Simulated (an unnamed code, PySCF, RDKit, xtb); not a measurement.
# C4H5NOS: ranking a sample of isomers

A sample of isomers of C4H5NOS is drawn. Aim: find which of them has the lowest free energy at 298.15 K, then its properties. The sample is small against all isomers, and the most stable one of this formula need not be in it.

Plan: many cheap relaxations first (GFN2-xTB), then density-functional screening, relaxation at B3LYP-D3(BJ)/def2-SVP, vibrations (at GFN2-xTB) and a final energy. The numbers are computed, not measured.

## 1. Candidates

Isomers were taken from a list of plausible structures; this is a sample, not all of them. That gives 14 candidates.

```tsv
label	SMILES	spin
c115	COc1cncs1	singlet
c119	CSc1ccno1	singlet
c166	N=C[C@@H]1OCC1=S	singlet
c331	CC(=S)OCC#N	singlet
c337	OCc1cncs1	singlet
c395	CSC1=CC(=O)N1	singlet
c410	N#C[C@H]1C[S@@](=O)C1	singlet
c488	N#C[C@@H]1CC[S@@]1=O	singlet
c572	CSc1cnoc1	singlet
c634	OCc1ccsn1	singlet
c782	C[S@](=O)/C=C\C#N	singlet
c852	COc1cnsc1	singlet
c934	C=C(C#N)[S@](C)=O	singlet
c955	N#CC(=S)CCO	singlet
```

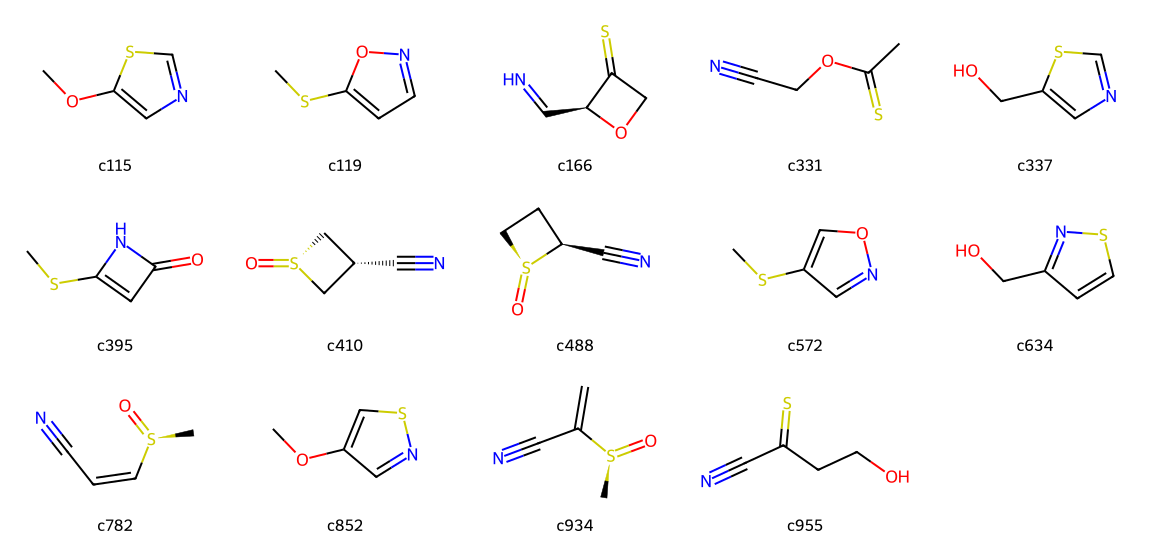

Structural formulas of the candidates.

Candidates are built by distance geometry, with a force field where one applies, in up to four conformers (letters a to d).

## 2. Cheap relaxation of all starts

All 29 starts are relaxed the same way. One of them, c634a (taken from a list of plausible isomers, embedded by distance geometry and MMFF94), in full:

Input file start.xyz:

```xyz
12
c634a
C     -1.698677    -0.828510     1.200217
C     -0.569684    -0.460262     0.199785
C      0.829621    -0.241606     0.547923
C      1.546998     0.056396    -0.562087
N     -0.861645    -0.320227    -1.081828
O     -2.509549    -1.833235     0.669016
S      0.486948     0.061702    -1.889537
H     -2.567855    -1.655806    -0.283634
H     -1.267941    -1.181494     2.136801
H     -2.236592     0.065641     1.442990
H      1.230641    -0.310730     1.518785
H      2.571994     0.234858    -0.634459
```

Command:

```console
$ xtb start.xyz --gfn 2 --opt
```

The program printed, shortened:

```text
* xtb version 6.7.1
[...]
          :  # basis functions                  39          :
[...]
          :  # electrons                        38          :
[...]
          :  Hamiltonian                  GFN2-xTB          :
[...]
          :  net charge                          0          :
          :  unpaired electrons                  0          :
[...]
   *** convergence criteria satisfied after 12 iterations ***
[...]
   *** GEOMETRY OPTIMIZATION CONVERGED AFTER 18 ITERATIONS ***
[...]
   *** convergence criteria satisfied after 3 iterations ***
[...]
         ::                     SUMMARY                     ::
         :::::::::::::::::::::::::::::::::::::::::::::::::::::
         :: total energy             -21.323766909973 Eh    ::
         :: gradient norm              0.000771890178 Eh/a0 ::
         :: HOMO-LUMO gap              3.543816291136 eV    ::
         ::.................................................::
         :: SCC energy               -21.560371592982 Eh    ::
         :: -> isotropic ES            0.032032552671 Eh    ::
         :: -> anisotropic ES         -0.000056124923 Eh    ::
         :: -> anisotropic XC          0.008717371351 Eh    ::
         :: -> dispersion             -0.009151166613 Eh    ::
         :: repulsion energy           0.236604683009 Eh    ::
         :: add. restraining           0.000000000000 Eh    ::
         :: total charge              -0.000000000000 e     ::
         :::::::::::::::::::::::::::::::::::::::::::::::::::::
[...]
        19        2.0000           -0.4002859             -10.8923 (HOMO)
        20                         -0.2700530              -7.3485 (LUMO)
[...]
          | TOTAL ENERGY              -21.323766909973 Eh   |
          | GRADIENT NORM               0.000771890178 Eh/α |
          | HOMO-LUMO GAP               3.543816291136 eV   |
           -------------------------------------------------
[...]
```

## 3. Distinct minima at GFN2-xTB

29 of the 29 relaxations converged; 1 ended on a minimum already found. 28 distinct structures remain, the lowest 22 here:

```tsv
label	start	SMILES after	spin	energy (kcal/mol)
c115b	drawn	COc1cncs1	singlet	0.0
c115a	drawn	COc1cncs1	singlet	1.0
c852b	drawn	COc1cnsc1	singlet	3.1
c852a	drawn	COc1cnsc1	singlet	3.9
c634a	drawn	OCc1ccsn1	singlet	4.6
c337b	drawn	OCc1cncs1	singlet	4.6
c337a	drawn	OCc1cncs1	singlet	4.7
c634b	drawn	OCc1ccsn1	singlet	7.0
c119a	drawn	CSc1ccno1	singlet	23.7
c572a	drawn	CSc1cnoc1	singlet	26.4
c331a	drawn	CC(=S)OCC#N	singlet	26.4
c572b	drawn	CSc1cnoc1	singlet	26.5
c395b	drawn	CSC1=CC(=O)N1	singlet	32.6
c395a	drawn	CSC1=CC(=O)N1	singlet	33.5
c488b	drawn	N#C[C@@H]1CC[S@@]1=O	singlet	35.6
c488a	drawn	N#C[C@@H]1CC[S@@]1=O	singlet	35.8
c410b	drawn	N#C[C@H]1C[S@@](=O)C1	singlet	36.5
c955d	drawn	N#CC(=S)CCO	singlet	40.9
c955b	drawn	N#CC(=S)CCO	singlet	41.7
c955c	drawn	N#CC(=S)CCO	singlet	41.9
c955a	drawn	N#CC(=S)CCO	singlet	42.1
c166c	drawn	N=C[C@@H]1OCC1=S	singlet	47.4
```

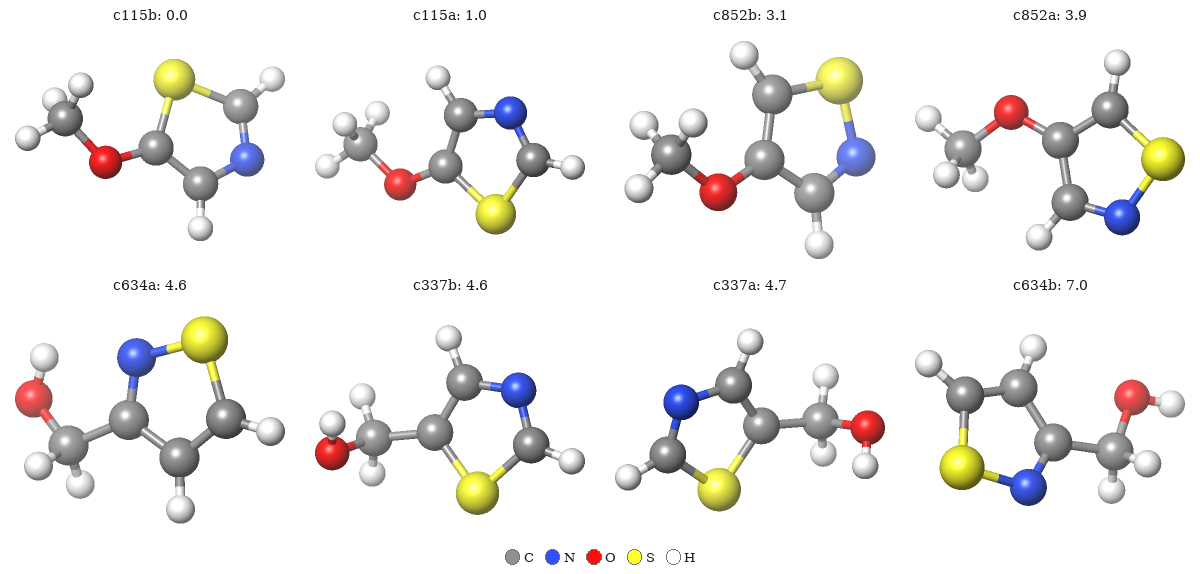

The 8 lowest minima that did not fall apart, with their GFN2-xTB energies in kcal/mol.

## 4. Single points on the low minima

A choice of the minima (the low ones first, few conformers of a pattern, up to a cap) and the lowest that fell apart get a single point at r2SCAN-D4/def2-SVP on the tight-binding geometry, and one at HF/STO-3G for comparison. The lowest singlets are also tried as triplets at the same geometry (label ending in t). The first, c115b:

Input file input.yaml:

```yaml
basis:
  gaussian:
    orbitals: def2-SVP
crystal:
  periodic: [false, false, false]
  atoms:
    - symbol: C
      position_ang: [-2.186424, -1.647010, 0.927887]
    - symbol: C
      position_ang: [-0.134687, -0.593023, 0.518751]
    - symbol: C
      position_ang: [1.170185, -0.231992, 0.716502]
    - symbol: C
      position_ang: [0.831652, 0.889526, -1.127857]
    - symbol: N
      position_ang: [1.679745, 0.595781, -0.220218]
    - symbol: O
      position_ang: [-0.852873, -1.400023, 1.309201]
    - symbol: S
      position_ang: [-0.741501, 0.158582, -0.931248]
    - symbol: H
      position_ang: [-2.231554, -2.132548, -0.052639]
    - symbol: H
      position_ang: [-2.763107, -0.716864, 0.889714]
    - symbol: H
      position_ang: [-2.601861, -2.307600, 1.686003]
    - symbol: H
      position_ang: [1.780205, -0.556410, 1.537031]
    - symbol: H
      position_ang: [1.026593, 1.529725, -1.963210]
hamiltonian:
  xc: {name: r2SCAN}
  dispersion: d4
scf:
  lower_state_search: "off"
```

Command:

```console
$ dft run input.yaml --threads 2 --pin off --max-ram 4350MiB --events-out events.jsonl --progress --plain --runs-dir runs
```

The program printed, shortened:

```text
Warning: RAYON_NUM_THREADS=2 ignored (pool sized by the plan → 2); use --threads N
Functional definition: r2SCAN
  name "r2SCAN"
[...]
1442 factors; their error is unknown
[...]
mean field -18586.62891776 eV, -683.0460142581 hartree, gradient 5.1e-6 eV, S^2 0.000000; 0 other end points of the search recorded, 0 dependent functions left out
reference -18586.62892718 eV, -683.0460146042 hartree; 30, 30 occupied and 97, 97 virtual orbitals, 1442 factors
Total energy: -18586.71122201 eV, -683.0490388834 hartree
Checks for a lower state left out: stability, starts, cluster_reference, orbital_swaps, neighbouring_geometries, increment
```

Run time: 2.4 s. Hardware: 2 threads of Intel Xeon at 2.70GHz, shared host.

Relative energies in kcal/mol, each column from its lowest structure that stays in one piece:

```tsv
label	SMILES	spin	GFN2-xTB	HF/STO-3G	r2SCAN-D4/def2-SVP
c337b	OCc1cncs1	singlet	4.6	6.1	0.0
c337a	OCc1cncs1	singlet	4.7	7.5	1.1
c634a	OCc1ccsn1	singlet	4.6	8.9	2.1
c634b	OCc1ccsn1	singlet	7.0	11.3	4.1
c115a	COc1cncs1	singlet	1.0	0.0	7.0
c115b	COc1cncs1	singlet	0.0	3.3	7.3
c852b	COc1cnsc1	singlet	3.1	6.5	10.6
c852a	COc1cnsc1	singlet	3.9	8.4	12.2
c331a	CC(=S)OCC#N	singlet	26.4	19.2	12.4
c119a	CSc1ccno1	singlet	23.7	1.6	25.3
c572a	CSc1cnoc1	singlet	26.4	5.7	28.5
c572b	CSc1cnoc1	singlet	26.5	6.4	29.3
c337bt	OCc1cncs1	triplet	–	–	86.2
c634at	OCc1ccsn1	triplet	–	–	96.8
```

## 5. Third filter: density-functional geometries

5 candidates are relaxed at B3LYP-D3(BJ)/def2-SVP (chosen among the lowest in one piece, one conformer a pattern). The first, c337b:

Input file input.yaml:

```yaml
crystal:
  periodic: [false, false, false]
  atoms:
    - symbol: C
      position_ang: [0.755571, -0.000847, 1.343464]
    - symbol: C
      position_ang: [-0.705961, -0.251176, 1.154627]
    - symbol: C
      position_ang: [-1.493683, -1.164448, 1.791883]
    - symbol: C
      position_ang: [-3.052877, -0.232937, 0.592942]
    - symbol: "N"
      position_ang: [-2.804175, -1.141121, 1.461609]
    - symbol: O
      position_ang: [1.015879, 1.121492, 2.155732]
    - symbol: S
      position_ang: [-1.681248, 0.699761, 0.083258]
    - symbol: H
      position_ang: [0.597796, 0.994731, 3.015071]
    - symbol: H
      position_ang: [1.216062, -0.904816, 1.769059]
    - symbol: H
      position_ang: [1.232742, 0.220232, 0.385292]
    - symbol: H
      position_ang: [-1.151715, -1.887607, 2.510630]
    - symbol: H
      position_ang: [-4.027436, -0.037878, 0.192370]
basis:
  gaussian:
    orbitals: def2-SVP
relax:
  f_tol: 0.006
scf:
  lower_state_search: off
hamiltonian:
  xc: {name: B3LYP}
  dispersion: d3bj
```

Command:

```console
$ dft run input.yaml --threads 2 --pin off --max-ram 4350MiB --events-out events.jsonl --progress --plain --runs-dir runs
```

The program printed, shortened:

```text
Warning: RAYON_NUM_THREADS=2 ignored (pool sized by the plan → 2); use --threads N
[...]
Functional definition: B3LYP
  name "B3LYP"
[...]
1423 factors; integrals over basis functions are off by at most 2.8e-4 eV
[...]
mean field -18592.27812758 eV, -683.2536188897 hartree, gradient 8.1e-6 eV, S^2 0.000000; 0 other end points of the search recorded, 0 dependent functions left out
[...]
Atom 8 at     1.157327    -0.854401     2.048559 Å, force    -0.000649     0.001727    -0.001248 eV/Å
Atom 9 at     1.297941    -0.068029     0.464416 Å, force    -0.001015     0.000216     0.001223 eV/Å
Atom 10 at    -1.098465    -2.141066     2.259086 Å, force     0.000077     0.001324    -0.000234 eV/Å
Atom 11 at    -4.064321     0.076797     0.275105 Å, force    -0.000127    -0.000053    -0.000553 eV/Å
Dipole moment:     0.060227     0.032608     0.075443 e Å
Checks for a lower state left out: stability, starts, cluster_reference, orbital_swaps, neighbouring_geometries, increment
```

Run time: 75 s. Hardware: 2 threads of Intel Xeon at 2.70GHz, shared host.

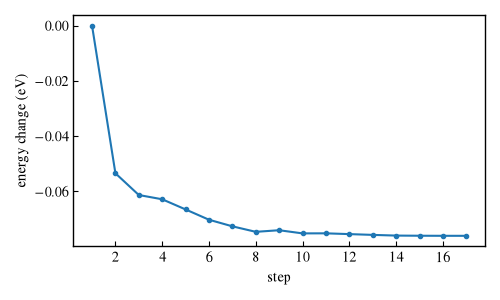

Energy along the run, all evaluated steps.

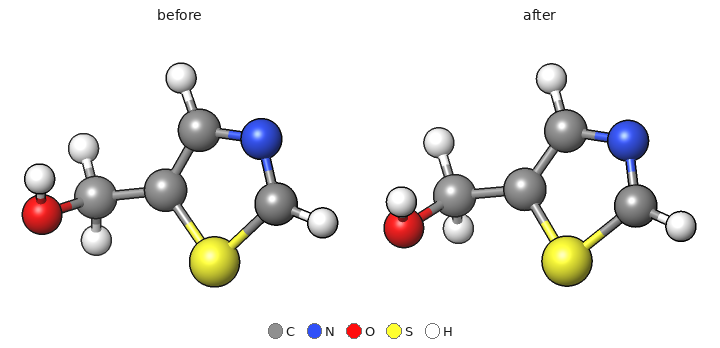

Before and after, at one scale.

After the run. Bond lengths: C1–C2 1.499 Å, C2–C3 1.374 Å, C3–N5 1.371 Å, C4–N5 1.299 Å, C1–O6 1.411 Å, C2–S7 1.743 Å, C4–S7 1.745 Å, O6–H8 0.967 Å, C1–H9 1.109 Å, C1–H10 1.102 Å, C3–H11 1.092 Å, C4–H12 1.093 Å. Some angles: C1–C2–C3 129.1°, C1–C2–S7 122.0°, C3–C2–S7 108.9°, C2–C1–O6 113.4°, C2–C3–N5 116.4°, C3–N5–C4 110.7°, N5–C4–S7 115.2°, C2–S7–C4 88.8°, C2–C1–H9 107.7°, C2–C1–H10 110.4°.

## 6. The relaxed candidates

```tsv
label	spin	r2SCAN-D4/def2-SVP (kcal/mol)	B3LYP-D3(BJ)/def2-SVP, relaxed (kcal/mol)	time
c337b	singlet	0.0	0.0	75 s
c634a	singlet	2.1	2.2	68 s
c115a	singlet	7.0	7.2	22 s
c331a	singlet	12.4	8.9	57 s
c852b	singlet	10.6	10.5	23 s
```

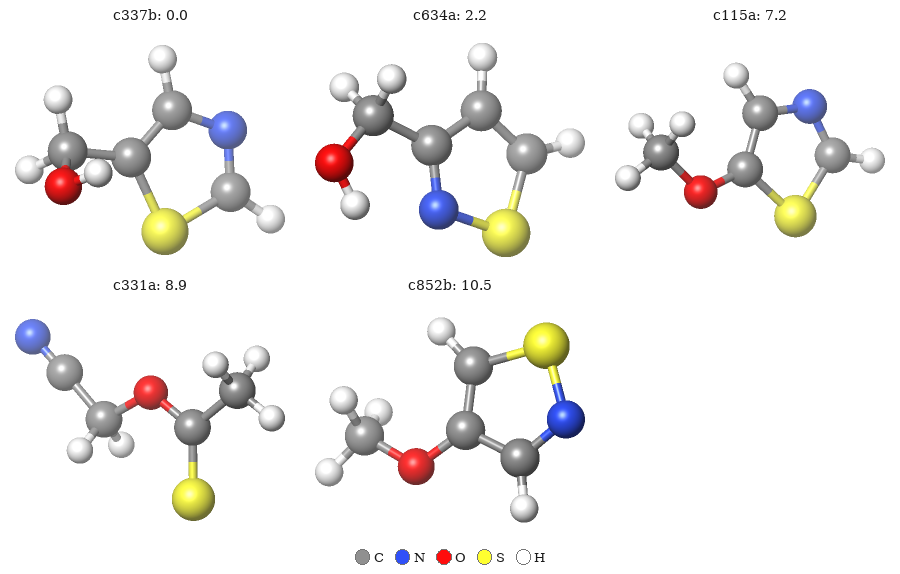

The relaxed structures, with energies at B3LYP-D3(BJ)/def2-SVP in kcal/mol.

## 7. Harmonic analysis of the finalists

The lowest few in one piece go on as finalists. In this search the thermal terms come from GFN2-xTB at its own nearest minimum. The first, c337b:

Input file start.xyz:

```xyz
12
c337b
C      0.764087    -0.024182     1.428003
C     -0.701738    -0.262758     1.224050
C     -1.479906    -1.303428     1.670868
C     -3.071331    -0.188366     0.645874
N     -2.809145    -1.256378     1.337881
O      1.055957     1.245452     1.969930
S     -1.705551     0.854039     0.339558
H      0.556098     1.337706     2.792607
H      1.157327    -0.854401     2.048559
H      1.297941    -0.068029     0.464416
H     -1.098465    -2.141066     2.259086
H     -4.064321     0.076797     0.275105
```

Command:

```console
$ xtb start.xyz --gfn 2 --ohess tight
```

The program printed, shortened:

```text
[...]
         ::                     SUMMARY                     ::
         :::::::::::::::::::::::::::::::::::::::::::::::::::::
         :: total energy             -21.323740798405 Eh    ::
         :: gradient norm              0.000312795296 Eh/a0 ::
         :: HOMO-LUMO gap              3.596068731031 eV    ::
         ::.................................................::
         :: SCC energy               -21.562532401820 Eh    ::
         :: -> isotropic ES            0.030296007842 Eh    ::
         :: -> anisotropic ES          0.003431822713 Eh    ::
         :: -> anisotropic XC          0.008425576065 Eh    ::
         :: -> dispersion             -0.009208014642 Eh    ::
         :: repulsion energy           0.238791603415 Eh    ::
         :: add. restraining           0.000000000000 Eh    ::
         :: total charge              -0.000000000000 e     ::
         :::::::::::::::::::::::::::::::::::::::::::::::::::::
[...]
          | TOTAL ENERGY              -21.323740798406 Eh   |
          | TOTAL ENTHALPY            -21.230915619765 Eh   |
          | TOTAL FREE ENERGY         -21.269994387270 Eh   |
          | GRADIENT NORM               0.000312762705 Eh/α |
[...]
```

## 8. Zero-point energy and free-energy terms

As xtb prints them, at 298.15 K, with its own treatment of low modes:

```tsv
label	SMILES	spin	lowest mode (cm⁻¹)	zero-point (kcal/mol)	G − E (kcal/mol)
c337b	OCc1cncs1	singlet	28	53.4	33.7
c634a	OCc1ccsn1	singlet	60i	52.8	33.8
c115a	COc1cncs1	singlet	85	53.3	33.8
c331a	CC(=S)OCC#N	singlet	12i	52.0	30.8
c852b	COc1cnsc1	singlet	105	53.3	33.9
```

c634a, c331a keep an imaginary mode, so the thermal terms were not taken at a true minimum.

## 9. Energies at the top level

Single points at CCSD(T)/def2-SVP + MP2/def2-TZVPP - MP2/def2-SVP on the refined geometries decide the order.

c337b, CCSD(T)/def2-SVP:

Input file input.yaml:

```yaml
crystal:
  periodic: [false, false, false]
  atoms:
    - {symbol: C, position_ang: [0.764087, -0.024182, 1.428003]}
    - {symbol: C, position_ang: [-0.701738, -0.262758, 1.224050]}
    - {symbol: C, position_ang: [-1.479906, -1.303428, 1.670868]}
    - {symbol: C, position_ang: [-3.071331, -0.188366, 0.645874]}
    - {symbol: "N", position_ang: [-2.809145, -1.256378, 1.337881]}
    - {symbol: O, position_ang: [1.055957, 1.245452, 1.969930]}
    - {symbol: S, position_ang: [-1.705551, 0.854039, 0.339558]}
    - {symbol: H, position_ang: [0.556098, 1.337706, 2.792607]}
    - {symbol: H, position_ang: [1.157327, -0.854401, 2.048559]}
    - {symbol: H, position_ang: [1.297941, -0.068029, 0.464416]}
    - {symbol: H, position_ang: [-1.098465, -2.141066, 2.259086]}
    - {symbol: H, position_ang: [-4.064321, 0.076797, 0.275105]}
basis:
  gaussian: {orbitals: def2-SVP}
correlation: {method: ccsd_t, frozen_orbitals: {S: 5, "N": 1, H: 0, C: 1, O: 1}}
```

Command:

```console
$ dft run input.yaml --threads 2 --pin off --max-ram 4350MiB --events-out events.jsonl --progress --plain --runs-dir runs
```

The program printed, shortened:

```text
Warning: RAYON_NUM_THREADS=2 ignored (pool sized by the plan → 2); use --threads N
Functional definition: HF
  name "HF"
[...]
1279 factors; integrals over basis functions are off by at most 1.2e-3 eV
[...]
mean field -18526.86986557 eV, -680.8499095964 hartree, gradient 2.5e-6 eV, S^2 0.000000; 0 other end points of the search recorded, 0 dependent functions left out; unrestricted orbitals would lower it
11 core orbitals not correlated: weight in the atoms' cores, before any rotation towards them, 1.000 or more for the frozen orbitals, at most 0.000 for the correlated occupied ones
reference -18526.86986557 eV, -680.8499095964 hartree; 19, 19 occupied and 97, 97 virtual orbitals, 1279 factors
second order -27.45177583 eV of doubles, -0.00000000 eV of singles
cycle   1  -27.57331084 eV  change   -1.2e-1 eV  update   1.3e-1
[...]
cycle  10  -28.52950510 eV  change   -5.6e-6 eV  update   2.5e-5
perturbative correction -1.13608676 eV, -0.0417504183 hartree
Total energy: -18556.53545744 eV, -681.9400999893 hartree
```

It took 25 s on 2 threads of Intel Xeon at 2.70GHz, shared host; peak memory 0.85 GiB.

## 10. c337b at MP2/def2-TZVPP

input.yaml: that of step 9 with these lines changed.

```diff
@@ -1 +1,3 @@
+basis:
+  gaussian: {orbitals: def2-TZVPP}
 crystal:
@@ -7,3 +9,3 @@
     - {symbol: C, position_ang: [-3.071331, -0.188366, 0.645874]}
-    - {symbol: "N", position_ang: [-2.809145, -1.256378, 1.337881]}
+    - {symbol: N, position_ang: [-2.809145, -1.256378, 1.337881]}
     - {symbol: O, position_ang: [1.055957, 1.245452, 1.969930]}
@@ -15,4 +17,2 @@
     - {symbol: H, position_ang: [-4.064321, 0.076797, 0.275105]}
-basis:
-  gaussian: {orbitals: def2-SVP}
-correlation: {method: ccsd_t, frozen_orbitals: {S: 5, "N": 1, H: 0, C: 1, O: 1}}
+correlation: {method: mp2, frozen_orbitals: {S: 5, "N": 1, H: 0, C: 1, O: 1}}
```

Command:

```console
$ dft run input.yaml --threads 2 --pin off --max-ram 4350MiB --events-out events.jsonl --progress --plain --runs-dir runs
```

The program printed, shortened:

```text
Warning: RAYON_NUM_THREADS=2 ignored (pool sized by the plan → 2); use --threads N
[... 2 set-up lines as earlier in the session ...]
[...]
1816 factors; integrals over basis functions are off by at most 8.2e-4 eV
[...]
mean field -18539.63708400 eV, -681.3190962195 hartree, gradient 1.8e-6 eV, S^2 0.000000; 0 other end points of the search recorded, 0 dependent functions left out; unrestricted orbitals would lower it
11 core orbitals not correlated: weight in the atoms' cores, before any rotation towards them, 1.000 or more for the frozen orbitals, at most 0.000 for the correlated occupied ones
reference -18539.63708400 eV, -681.3190962195 hartree; 19, 19 occupied and 268, 268 virtual orbitals, 1816 factors
second order -34.16352319 eV of doubles, -0.00000000 eV of singles
Total energy: -18573.80060719 eV, -682.5745825399 hartree
```

Run time: 14 s. Hardware: 2 threads of Intel Xeon at 2.70GHz, shared host; peak memory 0.92 GiB.

[end of part 1 of 2]
